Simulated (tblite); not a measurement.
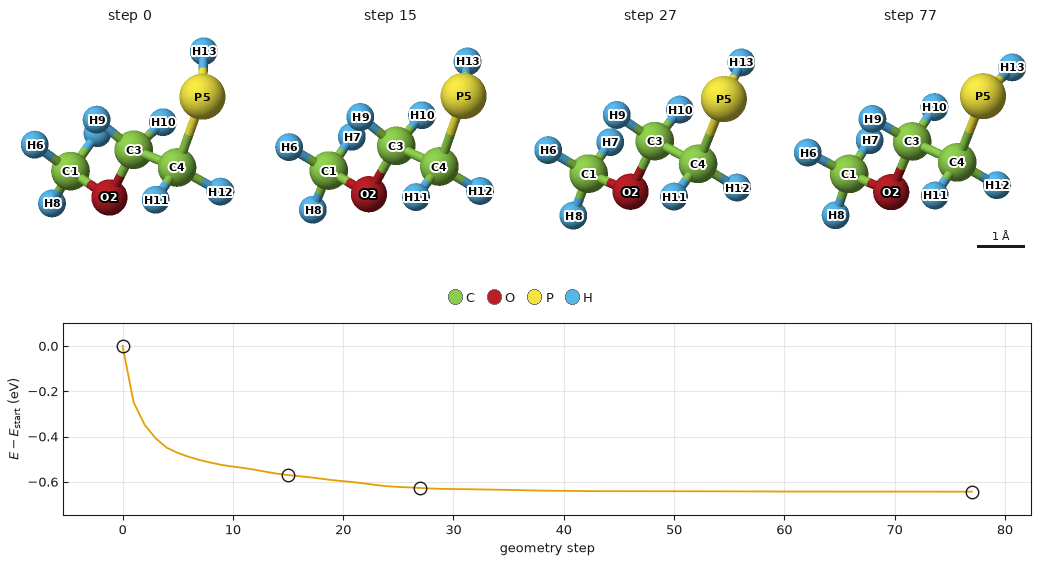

Frames of a relaxation of C3H8OP (charge −1), marked on the history of the run. A ball-and-stick model, seen from a free direction.

Computed with tblite, GFN2-xTB geometry optimisation, gas phase. 

Question: Describe the path.

Answer: The largest move after the best rigid fit is that of H13, 0.75 Å. By element the largest moves are H 0.75 Å, P 0.25 Å, C 0.18 Å, O 0.14 Å. Some distances before and after: O2–C3 1.361 → 1.426 Å, C4–P5 1.807 → 1.871 Å, P5–H13 1.423 → 1.364 Å, C4–H12 1.132 → 1.094 Å. Among the angles between lasting bonds that change: C4–P5–H13 106.2° → 93.3°, O2–C1–H8 115.0° → 107.3°, O2–C1–H6 105.0° → 111.6°. Among other motions, groups turn about C4–P5 by about 30°. Over 77 geometry steps the energy falls by 0.643 eV. From step 0 to 15: H13 moves most (0.24 Å), energy −0.570 eV. From step 15 to 27: H13 moves most (0.37 Å), energy −0.057 eV. From step 27 to 77: H13 moves most (0.27 Å), energy −0.016 eV.

The GFN2-xTB geometry optimisation behind this (13 atoms in its input) needed 0.23 s (wall time) on one thread of Intel Xeon 6975P-C, with a peak memory of 0.18 GiB. The host was shared with other jobs, which can slow a run.
